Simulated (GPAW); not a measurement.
## Property calculation of C$_{2}$H$_{4}$NSi

The run: property calculation of C$_{2}$H$_{4}$NSi, multiplicity 2, SMILES [C]#C[SiH2]N. Method and program: RPBE/real-space grid, UKS, scalar-relativistic datasets (GPAW 26.7.0).

The geometry comes from this level: GFN2-xTB.

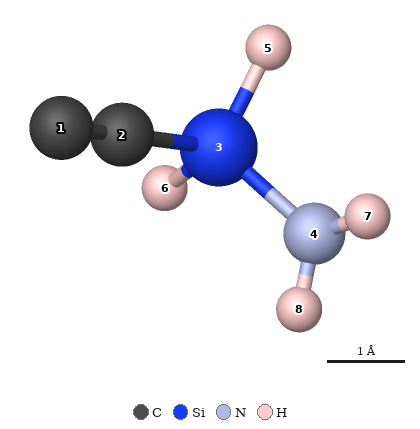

Fig. 1: The structure as given in the input (ball-and-stick view, seen at a tilt; atoms are numbered from 1 in the order of the input).

The input (run_sp.py)
```python
import numpy as np
from ase import Atoms
from ase.units import Debye
from gpaw import GPAW

mol = Atoms("CCSiNHHHH",
    positions=[[  2.165580,  -1.124970,   1.481890],
               [  1.347080,  -0.425220,   0.951730],
               [  0.050510,   0.634480,   0.105440],
               [ -1.066780,  -0.287880,  -0.820690],
               [  0.754070,   1.501040,  -0.838780],
               [ -0.725590,   1.287830,   1.158190],
               [ -0.771150,  -0.724230,  -1.678600],
               [ -1.753710,  -0.861050,  -0.359190]])
mol.center(vacuum=4.5)
mol.set_initial_magnetic_moments([0.25, 0.25, 0.25, 0.25, 0.0, 0.0, 0.0, 0.0])

gpaw_calc = GPAW(mode="fd",
                 xc="RPBE",
                 maxiter=100,
                 h=0.2,
                 symmetry="off",
                 occupations={"name": "fermi-dirac", "width": 0.02, "fixmagmom": True},
                 txt="-")
mol.calc = gpaw_calc

energy = mol.get_potential_energy()
print(f"Energy = {energy:.5f} eV")
forces = mol.get_forces()
print("Forces (eV/Ang)")
for symbol, f in zip(mol.symbols, forces):
    print(f'{symbol:2} {f[0]:9.4f} {f[1]:9.4f} {f[2]:9.4f}')
dipole = mol.get_dipole_moment() / Debye
print(f"Dipole                  {np.linalg.norm(dipole):.3f} D")
```

Run on 1 thread of Intel Xeon @ 2.70GHz, 189 GiB of memory available, shared host.

Run as:
```bash
OMP_NUM_THREADS=1 python run_sp.py
```

Output
```
__  _  _
 | _ |_)|_||  |
 |__||  | ||/\| - 26.7.0

units:  Angstrom and eV
cores:  1
OpenMP: False

Versions:
  Python: 3.12.14
  ASE:    3.29.0
  Numpy:  2.5.5
  Scipy:  1.18.1
  Libxc:  7.0.0

Input parameters:
  mode=FD(),
  h=0.2,
  maxiter=100,
  occupations=Occupations(name='fermi-dirac', width=0.02, fixmagmom=True),
  symmetry=Symmetry(point_group=False, time_reversal=False),
  xc=XC(name='RPBE')

Diagonalizing LCAO Hamiltonian
Converting LCAO to fd mode
        .-------------------------------.
       /|                               |
      / |                               |
     /  |                               |
    /   |                               |
   /    |                               |
  /     |                               |
 *      |                               |
 |      |                               |
 |      |          H                    |
 |      |           Si C C              |
 |      |              H                |
 |      |      H N                      |
 |      |         H                     |
 |      |                               |
 |      .-------------------------------.
 |     /                               /
 |    /                               /
 |   /                               /
 |  /                               /
 | /                               /
 |/                               /
 *-------------------------------*

Atoms  # Å, Bohr magnetons
|   | symbol |        x |        y |        z |    initial magnetic moments |
|---|--------|----------|----------|----------|-----------------------------|
| 0 |      C | 8.419290 | 4.500000 | 7.660490 | ( 0.0000,  0.0000,  0.2500) |
| 1 |      C | 7.600790 | 5.199750 | 7.130330 | ( 0.0000,  0.0000,  0.2500) |
| 2 |     Si | 6.304220 | 6.259450 | 6.284040 | ( 0.0000,  0.0000,  0.2500) |
| 3 |      N | 5.186930 | 5.337090 | 5.357910 | ( 0.0000,  0.0000,  0.2500) |
| 4 |      H | 7.007780 | 7.126010 | 5.339820 | ( 0.0000,  0.0000,  0.0000) |
| 5 |      H | 5.528120 | 6.912800 | 7.336790 | ( 0.0000,  0.0000,  0.0000) |
| 6 |      H | 5.482560 | 4.900740 | 4.500000 | ( 0.0000,  0.0000,  0.0000) |
| 7 |      H | 4.500000 | 4.763920 | 5.819410 | ( 0.0000,  0.0000,  0.0000) |

Unit cell  # Å
| periodic |         x |         y |         z |   lengths |    angles |
|----------|-----------|-----------|-----------|-----------|-----------|
|       no | 12.919290 |  0.000000 |  0.000000 | 12.919290 | 90.000000 |
|       no |  0.000000 | 11.626010 |  0.000000 | 11.626010 | 90.000000 |
|       no |  0.000000 |  0.000000 | 12.160490 | 12.160490 | 90.000000 |

Number of symmetries: 1
Symmetry operations  # r_c * U_cc + t_c -> r_c
|   | kind |            matrix            |
|---|------|------------------------------|
| 0 |  E   |  1, 0, 0,  0, 1, 0,  0, 0, 1 |

BZ-sampling:
  Number of BZ points: 1
  Number of IBZ points: 1

  Monkhorst-Pack size: [1, 1, 1]
  Monkhorst-Pack shift: [0, 0, 0]

K-points  # in reciprocal-cell coordinates
|   |                                coordinates |     weight |
|---|--------------------------------------------|------------|
| 0 | (  0.00000000,   0.00000000,   0.00000000) | 1.00000000 |

Uniform wave function grid shape: (np.int64(63), np.int64(59), np.int64(59))
Spin-components: 2 (collinear spins)
Bands:           18
Projectors:      32
Spin-degeneracy: 1
Datatype:        float64

  Storage: CPU
  Wave functions: 63_159_264 bytes (63_159_264 per core)

Parallelization:
  kpt:    1
  domain: 1
  band:   1

Density:
  Valence electrons: 21.0
  Components: 2
  Grid points: [64 60 60]
  Charge: 0.0  # |e|

Potential:
  Grid points: [64 60 60]

species:
  C:
    name:    Carbon
    Z:       6.0
    valence: 4
    core:    2
    charge:  0.0  # [|e|]
    file:    C.RPBE.gz
    compensation charges:
      type: gauss
      rc: 0.20  # [Å]
      lmax: 2
    cutoffs:
      filter: 1.14  # [Å]
      core: 1.14  # [Å]
    projectors
    | kind |    occ | energy [eV] | rcut [Å] |
    |------|--------|-------------|----------|
    |   2s |  2.000 |     -13.815 |    0.635 |
    |   2p |  2.000 |      -5.254 |    0.635 |
    |    s |        |      13.396 |    0.635 |
    |    p |        |      21.957 |    0.635 |
    |    d |        |       0.000 |    0.635 |

    Using partial waves for C as LCAO basis

  Si:
    name:    Silicon
    Z:       14.0
    valence: 4
    core:    10
    charge:  0.0  # [|e|]
    file:    Si.RPBE.gz
    compensation charges:
      type: gauss
      rc: 0.33  # [Å]
      lmax: 2
    cutoffs:
      filter: 1.86  # [Å]
      core: 2.06  # [Å]
    projectors
    | kind |    occ | energy [eV] | rcut [Å] |
    |------|--------|-------------|----------|
    |   3s |  2.000 |     -10.793 |    1.058 |
    |   3p |  2.000 |      -4.075 |    1.058 |
    |    s |        |      16.418 |    1.058 |
    |    p |        |      23.136 |    1.058 |
    |    d |        |       0.000 |    1.058 |

    Using partial waves for Si as LCAO basis

  N:
    name:    Nitrogen
    Z:       7.0
    valence: 5
    core:    2
    charge:  0.0  # [|e|]
    file:    N.RPBE.gz
    compensation charges:
      type: gauss
      rc: 0.18  # [Å]
      lmax: 2
    cutoffs:
      filter: 1.11  # [Å]
      core: 0.96  # [Å]
    projectors
    | kind |    occ | energy [eV] | rcut [Å] |
    |------|--------|-------------|----------|
    |   2s |  2.000 |     -18.658 |    0.603 |
    |   2p |  3.000 |      -7.050 |    0.529 |
    |    s |        |       8.553 |    0.603 |
    |    p |        |      20.161 |    0.529 |
    |    d |        |       0.000 |    0.577 |

    Using partial waves for N as LCAO basis

  H:
    name:    Hydrogen
    Z:       1.0
    valence: 1
    core:    0
    charge:  0.0  # [|e|]
    file:    H.RPBE.gz
    compensation charges:
      type: gauss
      rc: 0.15  # [Å]
      lmax: 2
    cutoffs:
      filter: 0.85  # [Å]
      core: 0.53  # [Å]
    projectors
    | kind |    occ | energy [eV] | rcut [Å] |
    |------|--------|-------------|----------|
    |   1s |  1.000 |      -6.572 |    0.476 |
    |    s |        |      20.639 |    0.476 |
    |    p |        |       0.000 |    0.476 |

    Using partial waves for H as LCAO basis

Reference energy: -11482.770245  # eV

eigensolver:
  PPCG
  Converge bands: occupied
  niter=2

density mixing:
  MSR1-Mixer
  Pratt-step length: 0.05
  Maximum mixing coefficient: 0.75
  Old densities: 10
  SVD Regularization: 0.005
  Good broyden scale: 1.0
  Trust region scale: 1.0
  Backstep threshold: 4.0
  History deletion threshold: 6.0
  Fourier metric: weight=20.0, sigma=0.015

occupation numbers:
  Fixed magnetic moment: 1.000
  Fermi-Dirac:
    width: 0.0200  # eV

FastPoissonSolver using
    Stencil: 6*3+1=19 point O(h^6) finite-difference Laplacian
    FFT axes: []
    FST axes: [np.int64(1), np.int64(2), np.int64(0)]

xc functional:
  name: RPBE with 2 nearest neighbor stencil
interpolation: tri-quintic # 5. degree polynomial

Initialization done in: 4.042 s

convergence criteria:
- Maximum [total energy] change in last 3 cyles: 0.0005 eV / valence electron
- Maximum integral of absolute [dens]ity change: 0.0001 electrons / valence electron
- Maximum integral of absolute [eigenst]ate change: 4e-08 eV^2 / valence electron
maximum number of iterations: 100

SCF iterations
|iter     |     time |      energy | eigst |  dens |  magmom |
|---------|----------|-------------|-------|-------|---------|
|iter:   1| 00:00:06 |  -44.694601 | +1.19 |       |  +0.9963|
|iter:   2| 00:00:11 |  -43.771207 | +0.04 | -0.48 |  +0.9964|
|iter:   3| 00:00:15 |  -40.479558 | +0.51 | -0.53 |  +0.9985|
|iter:   4| 00:00:19 |  -40.084111 | +0.37 | -0.85 |  +0.9992|
|iter:   5| 00:00:23 |  -40.017740 | -0.56 | -1.04 |  +0.9994|
|iter:   6| 00:00:28 |  -39.980717 | -0.94 | -1.20 |  +0.9998|
|iter:   7| 00:00:32 |  -39.989600 | -1.55 | -1.60 |  +0.9999|
|iter:   8| 00:00:37 |  -39.998542 | -2.18 | -1.83 |  +1.0000|
|iter:   9| 00:00:41 |  -40.001581 | -2.10 | -2.09 |  +1.0000|
|iter:  10| 00:00:45 |  -40.002174c| -2.72 | -2.43 |  +1.0000|
|iter:  11| 00:00:50 |  -40.002337c| -3.12 | -2.79 |  +1.0000|
|iter:  12| 00:00:54 |  -40.002380c| -3.85 | -3.27 |  +1.0000|
|iter:  13| 00:00:58 |  -40.002398c| -4.08 | -3.48 |  +1.0000|
|iter:  14| 00:01:02 |  -40.002402c| -4.93 | -3.80 |  +1.0000|
|iter:  15| 00:01:07 |  -40.002403c| -5.08 | -3.98 |  +1.0000|
|iter:  16| 00:01:11 |  -40.002403c| -5.85 | -4.30c|  +1.0000|
|iter:  17| 00:01:15 |  -40.002403c| -6.90 | -4.79c|  +1.0000|
|iter:  18| 00:01:20 |  -40.002403c| -7.52c| -5.11c|  +1.0000|

Converged in 18 steps
SCF loop duration: 75.929 s (4.218 s/step)
Energy contributions relative to reference atoms: (reference = -11482.770245)

Energy contributions:
  Kinetic:          48.492688
  Coulomb:         -50.219631
  Zero:              0.837939
  External:          0.000000
  Xc:              -39.113399
  Entropy:          -0.000000
  Spinorbit:         0.000000
  ----------------------------
  Free energy:     -40.002403
  Extrapolated:    -40.002403

dipole moment: (-0.418310, -0.050005, -0.314829)  # |e|*Ang

Total magnetic moment: (0.000000, 0.000000, 1.000000)

Local magnetic moments
|        x |        y |         z |
|----------|----------|-----------|
| 0.000000 | 0.000000 |  0.335279 |  # C    0
| 0.000000 | 0.000000 |  0.034492 |  # C    1
| 0.000000 | 0.000000 |  0.011795 |  # Si   2
| 0.000000 | 0.000000 |  0.030251 |  # N    3
| 0.000000 | 0.000000 |  0.001260 |  # H    4
| 0.000000 | 0.000000 |  0.001237 |  # H    5
| 0.000000 | 0.000000 | -0.000364 |  # H    6
| 0.000000 | 0.000000 | -0.000366 |  # H    7

Fermi levels: -6.292, -6.165
Eigenvalues  # (at kpt = [0.000, 0.000, 0.000])
| band index |      eig [eV] | occ [0-1] |      eig [eV] | occ [0-1] |
|------------|---------------|-----------|---------------|-----------|
|          0 |       -21.785 |     1.000 |       -21.702 |     1.000 |
|        ... |               |           |               |           |
|          3 |       -12.688 |     1.000 |       -12.661 |     1.000 |
|          4 |       -11.102 |     1.000 |       -10.887 |     1.000 |
|          5 |        -9.717 |     1.000 |        -9.565 |     1.000 |
|          6 |        -8.992 |     1.000 |        -8.981 |     1.000 |
|          7 |        -8.614 |     1.000 |        -7.144 |     1.000 |
|          8 |        -7.284 |     1.000 |        -6.825 |     1.000 |
|          9 |        -7.095 |     1.000 |        -6.610 |     1.000 |
|         10 |        -6.759 |     1.000 |        -5.716 |     0.000 |
|         11 |        -1.432 |     0.000 |        -1.251 |     0.000 |
|         12 |        -0.771 |     0.000 |        -0.378 |     0.000 |
|         13 |        -0.366 |     0.000 |        -0.204 |     0.000 |
|         14 |        -0.014 |     0.000 |         0.010 |     0.000 |
|         15 |         0.193 |     0.000 |         0.213 |     0.000 |
|         16 |         0.273 |     0.000 |         0.278 |     0.000 |
|         17 |         0.698 |     0.000 |         0.849 |     0.000 |

Gap: 0.894 eV
Transition (v -> c):
  (s=1, k=0, n=9, [0.00, 0.00, 0.00]) -> (s=1, k=0, n=10, [0.00, 0.00, 0.00])
No difference between direct/indirect transitions
vacuum-level: 0.000  # V
Energy = -40.00240 eV

Forces  # eV/Ang
|        x |        y |        z |
|----------|----------|----------|
|  2.29617 | -1.85115 |  1.47433 |  # C    0
| -2.49982 |  2.00425 | -1.61928 |  # C    1
|  0.59796 | -0.67898 |  0.36504 |  # Si   2
| -0.01705 |  0.06867 | -0.20476 |  # N    3
|  0.23520 |  0.46952 | -0.23258 |  # H    4
| -0.20169 |  0.40004 |  0.38174 |  # H    5
|  0.13494 | -0.15306 | -0.37550 |  # H    6
| -0.32326 | -0.23963 |  0.21211 |  # H    7

Force computation time: 0.129  # s
Forces (eV/Ang)
C     2.2962   -1.8512    1.4743
C    -2.4998    2.0042   -1.6193
Si    0.5980   -0.6790    0.3650
N    -0.0170    0.0687   -0.2048
H     0.2352    0.4695   -0.2326
H    -0.2017    0.4000    0.3817
H     0.1349   -0.1531   -0.3755
H    -0.3233   -0.2396    0.2121
Dipole                  2.526 D
```

Results in brief

- outcome: converged
- energy relative to the program's reference atoms: −40.0024 eV
- largest force: 3.590 eV/Å
- dipole moment: 2.53 D
- wall time: 81 s
- peak memory: 0.81 GiB
